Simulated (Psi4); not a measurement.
# One shape, several levels: triplet CHBrClF

Wanted: a comparison of 3 runs (UM06-2X/def2-SVPD, UM06-L/def2-SVPD, UPBE0/def2-SVPD) of triplet CHBrClF. 

The results are computed with Psi4 1.11.

## Step 1: The system as given

CHBrClF: 5 atoms, total charge 0, spin state triplet. SMILES of the parent species: `FC(Cl)Br`. The shape is that of a PBE0-D4/def2-TZVP optimisation. That shape belongs to the parent species and isn't relaxed for this state.

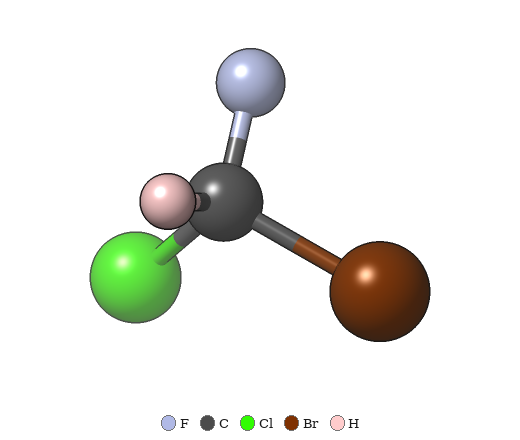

Viewed from a chosen angle; fluorine light blue, carbon dark grey, chlorine green, bromine brown, hydrogen pink.

## Step 2: The energy at UM06-2X/def2-SVPD (run 1)

The input, calc.py:

```python
import psi4

psi4.set_memory('1600 MB')
psi4.set_num_threads(1)
psi4.core.set_output_file('run.log', False)

m = psi4.geometry("""
0 3
F     -0.88609258     0.31539529     2.44284896
C      0.09373042     0.19615357     0.11281665
Cl     2.63824664    -1.92430811     0.07332137
Br    -2.52032773    -0.77667744    -2.24877409
H      0.76874059     2.05016387    -0.45825859
units bohr
symmetry c1
no_reorient
no_com
""")

psi4.set_options({
    'reference': 'uks',
    'puream': True,
    'e_convergence': 1e-09,
    'd_convergence': 1e-08,
    'scf_type': 'pk',
    'dft_radial_points': 99,
    'dft_spherical_points': 590,
    'maxiter': 100,
})

result = psi4.energy('m06-2x/def2-SVPD')
print('E =', round(result, 9))
```

Started as:

```bash
$ python calc.py
```

run.log:

```text
[...]
  Running in c1 symmetry.
[...]
  Nuclear repulsion =  323.077509794036303
[...]
  Multiplicity = 3
[...]
  Nalpha       = 35
  Nbeta        = 33
[...]
    Number of basis functions: 119
[...]
   @UKS iter   1: -3171.75595750227330   -1.07099e+00   1.10466e-02 ADIIS/DIIS
[...]
   @UKS iter  32: -3172.12033970705943   -7.73070e-11   6.64616e-09 DIIS
[...]
   @S^2 Observed:                2.005824278E+00
[...]
    Orbital Energies [Eh]
    ---------------------
    Alpha Occupied:
       1A   -485.369821     2A   -102.669937     3A    -63.398293
       4A    -57.239723     5A    -57.234788     6A    -57.232632
       7A    -25.285659     8A    -10.681851     9A     -9.835515
      10A     -9.104548    11A     -7.563169    12A     -7.556907
      13A     -7.555825    14A     -6.936980    15A     -6.922158
      16A     -6.915291    17A     -2.966581    18A     -2.963241
      19A     -2.958129    20A     -2.947992    21A     -2.947449
      22A     -1.375933    23A     -1.003610    24A     -0.946167
      25A     -0.765871    26A     -0.641232    27A     -0.619341
      28A     -0.604366    29A     -0.502181    30A     -0.484787
      31A     -0.451340    32A     -0.423618    33A     -0.401802
      34A     -0.394043    35A     -0.168558
[...]
  @UKS Final Energy: -3172.12033970705943
   => Energetics <=
    Nuclear Repulsion Energy =            323.0775097940363025
    One-Electron Energy =               -5050.2599409595641191
    Two-Electron Energy =                1619.2321671156953471
    DFT Exchange-Correlation Energy =     -64.1700756572261355
    Empirical Dispersion Energy =           0.0000000000000000
    VV10 Nonlocal Energy =                  0.0000000000000000
    Total Energy =                      -3172.1203397070594292
[...]
 Multipole Moments:
 ------------------------------------------------------------------------------------
     Multipole            Electronic (a.u.)      Nuclear  (a.u.)        Total (a.u.)
 ------------------------------------------------------------------------------------
 L = 1.  Multiply by 2.5417464519 to convert [e a0] to [Debye]
 Dipole X            :         49.8357813          -50.0049878           -0.1692065
 Dipole Y            :         54.2674888          -53.8313054            0.4361835
 Dipole Z            :         54.8367897          -55.2563479           -0.4195582
 Magnitude           :                                                    0.6284233
[...]
```

Standard output:

```text
E = -3172.120339707
```

It took 82 s on 1 thread of Intel Xeon 6975P-C (Granite Rapids), shared host; peak memory 0.73 GiB.

## Step 3: A single-point energy at UM06-L/def2-SVPD (run 2)

The input, chbrclf.dat:

```
memory 1600 mb

molecule m {
  0 3
  F
  C 1 1.339072
  Cl 2 1.752885 1 109.79054
  Br 2 1.933982 1 109.30413 3 122.96957
  H 2 1.086956 1 109.92038 3 -119.63361
  symmetry c1
  no_reorient
  no_com
}

set basis def2-SVPD
set reference uks
set puream true
set e_convergence 1e-09
set d_convergence 1e-08
set scf_type pk
set dft_radial_points 99
set dft_spherical_points 590
set maxiter 100

result, w = energy('m06-l', return_wfn=True)
print_variables()
```

Started as:

```bash
$ psi4 -n 1 chbrclf.dat chbrclf.out
```

chbrclf.out:

```text
[...]
  Running in c1 symmetry.
[...]
  Nuclear repulsion =  323.077554641344022
[...]
  Multiplicity = 3
[...]
  Nalpha       = 35
  Nbeta        = 33
[...]
    Number of basis functions: 119
[...]
   @UKS iter   1: -3171.65668385401432   -9.12724e-01   1.22327e-02 ADIIS/DIIS
[...]
   @UKS iter  19: -3172.03686037613716   -1.81899e-12   5.57808e-09 DIIS
[...]
   @S^2 Observed:                2.005736557E+00
[...]
    Orbital Energies [Eh]
    ---------------------
    Alpha Occupied:
       1A   -482.140902     2A   -101.185194     3A    -62.416358
       4A    -56.142512     5A    -56.138904     6A    -56.136195
       7A    -24.543779     8A    -10.182979     9A     -9.449592
      10A     -8.759488    11A     -7.162395    12A     -7.155112
      13A     -7.151438    14A     -6.537735    15A     -6.528009
      16A     -6.519306    17A     -2.610047    18A     -2.608984
      19A     -2.602349    20A     -2.595187    21A     -2.593992
      22A     -1.218145    23A     -0.866328    24A     -0.808121
      25A     -0.636840    26A     -0.517694    27A     -0.493685
      28A     -0.484075    29A     -0.386605    30A     -0.374634
      31A     -0.351370    32A     -0.327205    33A     -0.318404
      34A     -0.308406    35A     -0.091013
[...]
  @UKS Final Energy: -3172.03686037613716
   => Energetics <=
    Nuclear Repulsion Energy =            323.0775546413440225
    One-Electron Energy =               -5050.5287398919372208
    Two-Electron Energy =                1691.1783604248416850
    DFT Exchange-Correlation Energy =    -135.7640355503860690
    Empirical Dispersion Energy =           0.0000000000000000
    VV10 Nonlocal Energy =                  0.0000000000000000
    Total Energy =                      -3172.0368603761371560
[...]
 Multipole Moments:
 ------------------------------------------------------------------------------------
     Multipole            Electronic (a.u.)      Nuclear  (a.u.)        Total (a.u.)
 ------------------------------------------------------------------------------------
 L = 1.  Multiply by 2.5417464519 to convert [e a0] to [Debye]
 Dipole X            :          5.7923024           -6.0506192           -0.2583167
 Dipole Y            :          5.3378240           -5.0267185            0.3111055
 Dipole Z            :          1.5818659           -1.3638505            0.2180154
 Magnitude           :                                                    0.4593962
[...]
```

Wall time 51 s (1 thread of Intel Xeon 6975P-C (Granite Rapids), shared host); peak memory 0.71 GiB.

## Step 4: Energy and forces at UPBE0/def2-SVPD (run 3)

The input, job.dat:

```
memory 1.6 GB

molecule {
  0 3
  F     -0.468900     0.166900     1.292700
  C      0.049600     0.103800     0.059700
  Cl     1.396100    -1.018300     0.038800
  Br    -1.333700    -0.411000    -1.190000
  H      0.406800     1.084900    -0.242500
  symmetry c1
}

set reference uks
set puream true
set e_convergence 1e-09
set d_convergence 1e-08
set scf_type pk
set dft_radial_points 99
set dft_spherical_points 590
set maxiter 100

e, wfn = gradient("pbe0/def2-SVPD", return_wfn=True)
oeprop(wfn, "WIBERG_LOWDIN_INDICES", "LOWDIN_CHARGES", "MULLIKEN_CHARGES", title="PBE0")
```

Started as:

```bash
$ psi4 -n 1 job.dat job.out
```

job.out (excerpt; [...] marks lines left out):

```text
[...]
  Running in c1 symmetry.
[...]
  Nuclear repulsion =  323.077509493683522
[...]
  Multiplicity = 3
[...]
  Nalpha       = 35
  Nbeta        = 33
[...]
    Number of basis functions: 119
[...]
   @UKS iter   1: -3171.17778386275450   -9.28743e-01   1.17668e-02 DIIS/ADIIS
[...]
   @UKS iter  24: -3171.56305021346770   -5.00222e-12   8.27827e-09 DIIS
[...]
   @S^2 Observed:                2.005387069E+00
[...]
  @UKS Final Energy: -3171.56305021346770
   => Energetics <=
    Nuclear Repulsion Energy =            323.0775094936835217
    One-Electron Energy =               -5049.7830812294414500
    Two-Electron Energy =                1657.2000174010697719
    DFT Exchange-Correlation Energy =    -102.0574958787790933
    Empirical Dispersion Energy =           0.0000000000000000
    VV10 Nonlocal Energy =                  0.0000000000000000
    Total Energy =                      -3171.5630502134672497
[...]
 Multipole Moments:
 ------------------------------------------------------------------------------------
     Multipole            Electronic (a.u.)      Nuclear  (a.u.)        Total (a.u.)
 ------------------------------------------------------------------------------------
 L = 1.  Multiply by 2.5417464519 to convert [e a0] to [Debye]
 Dipole X            :         -6.6431048            6.6619543            0.0188495
 Dipole Y            :         -0.8459059            1.2483283            0.4024224
 Dipole Z            :         -4.4955765            4.2187733           -0.2768032
 Magnitude           :                                                    0.4887935
[...]
  -Total Gradient:
     Atom            X                  Y                   Z
    ------   -----------------  -----------------  -----------------
       1        0.006912461305    -0.001925312296    -0.010039444648
       2       -0.072975142945    -0.040737079793    -0.072641859749
       3       -0.012729849297     0.015299049785     0.005295786310
       4        0.084600764521     0.037864979778     0.077656485736
       5       -0.005807136429    -0.010502517860    -0.000283956743
[...]
  Mulliken Charges: (a.u.)
   Center  Symbol    Alpha    Beta     Spin     Total
       1     F     4.69170  4.69785 -0.00615 -0.38954
       2     C     2.94885  2.51033  0.43852  0.54082
       3    CL     8.77111  8.56073  0.21038 -0.33184
       4    BR    18.16745 16.78816  1.37929  0.04438
[...]
```

Wall time 46 s (1 thread of Intel Xeon 6975P-C (Granite Rapids), shared host); peak memory 0.73 GiB.

## Step 5: All runs side by side

| run | level | task | energy (Eh) | dipole moment (D) | HOMO energy (eV) | ⟨S²⟩ | wall time |
| --- | --- | --- | --- | --- | --- | --- | --- |
| 1 | UM06-2X/def2-SVPD | energy | -3172.120340 | 1.60 | -4.59 | 2.006 | 82 s |
| 2 | UM06-L/def2-SVPD | energy | -3172.036860 | 1.17 | -2.48 | 2.006 | 51 s |
| 3 | UPBE0/def2-SVPD | gradient | -3171.563050 | 1.24 | -3.60 | 2.005 | 46 s |

## Step 6: What came out

```
                                 quantity           value
                      run 3: total energy  -3171.56305 Eh
                     run 3: dipole moment          1.24 D
run 3: HOMO energy (highest over α and β)        -3.60 eV
                              run 3: ⟨S²⟩           2.005
          run 3: largest force on an atom      6.218 eV/Å
```

In words: The dipole moment (its size) runs from 1.17 D (UM06-L/def2-SVPD) to 1.60 D (UM06-2X/def2-SVPD). Totals of different functionals can't be ranked against each other. All runs together took 3 min, the longest 82 s.
